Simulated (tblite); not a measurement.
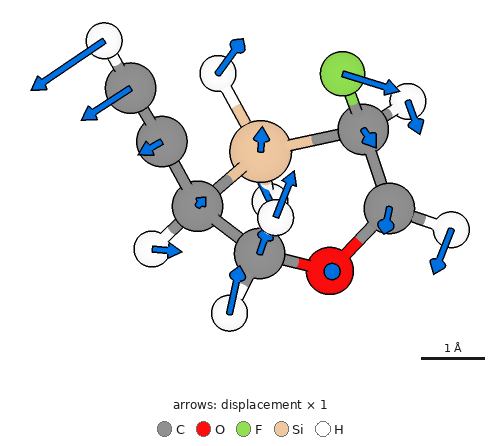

This is a relaxation of C6H8FOSi (multiplicity 2). The starting structure is drawn; blue arrows show the displacements, at their true length. The two geometries are superimposed by the best rigid fit.

The picture is a ball-and-stick view, seen at a tilt.

The calculation used tblite, GFN2-xTB geometry optimisation, gas phase. 

Q: Which element moves most?

A: Hydrogen: up to 1.50 Å, against 1.00 Å for fluorine.

Q: Describe the change and its energy.

A: After 108 geometry steps the energy has fallen by 0.674 eV. The atom that moves furthest after the best rigid fit is an H atom (1.50 Å). By element the largest moves are H 1.50 Å, F 1.00 Å, C 1.00 Å, O 0.50 Å, Si 0.46 Å. Near-neighbour distances that change, for instance: O–Si 2.658 → 3.172 Å, C–F 1.392 → 1.441 Å, C–C 1.498 → 1.455 Å, C–H 1.137 → 1.094 Å. Among the angles between lasting bonds that change: O–C–C 113.7° → 124.3°, C–C–H 114.9° → 123.3°, F–C–H 110.3° → 103.7°.

Timing: the GFN2-xTB geometry optimisation behind this (17 atoms in its input) took 0.83 s (wall time) on one thread of Arm Neoverse V1, with a peak memory of 0.18 GiB. The host was shared, so the time is rough.
